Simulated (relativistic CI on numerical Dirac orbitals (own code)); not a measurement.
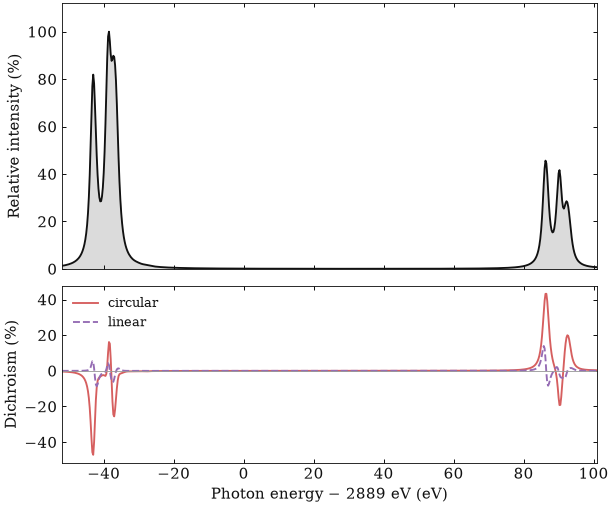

L₂,₃ X-ray absorption of Ru⁵⁺, [Kr] 4d³, in a field of Oh symmetry with 10Dq = 51,350 cm⁻¹. Multiplet model: relativistic Dirac–Coulomb–Breit theory, one configuration a step, Slater integrals scaled by 0.8, 10 K, Voigt broadening (Lorentzian 1.6 eV, Gaussian 0.5 eV full widths), computed with a radial Dirac CI code. Dichroism is for the ground state at zero temperature, magnetised by an exchange field of 10 meV on Sz (linear: z less the mean of x and y).

Describe the spectrum.

The main maxima lie at 2846.0 eV (82), 2850.5 eV (100), 2851.8 eV (90), 2975.3 eV (46), 2979.2 eV (42) and 2981.3 eV (29), heights in % of the largest; the centroid is at 2888.8 eV. The lower edge holds 0.70 of the intensity (branching ratio, edges parted at 2919 eV), and the core spin-orbit splitting of the orbitals is 133 eV. The ground state has S = 1.50. The circular dichroism (Δm = −1 less Δm = +1) is largest at 2846.0 eV, −47 % of the isotropic maximum; its integrals over the lower and upper edge are −0.043 and 0.047 of the sum over the three polarisations. The magnetised ground state has ⟨Lz⟩ = 0.11 and ⟨Sz⟩ = −1.50.

Limits of the model: free-ion energies, so absolute edge positions are off by a few eV from solids.
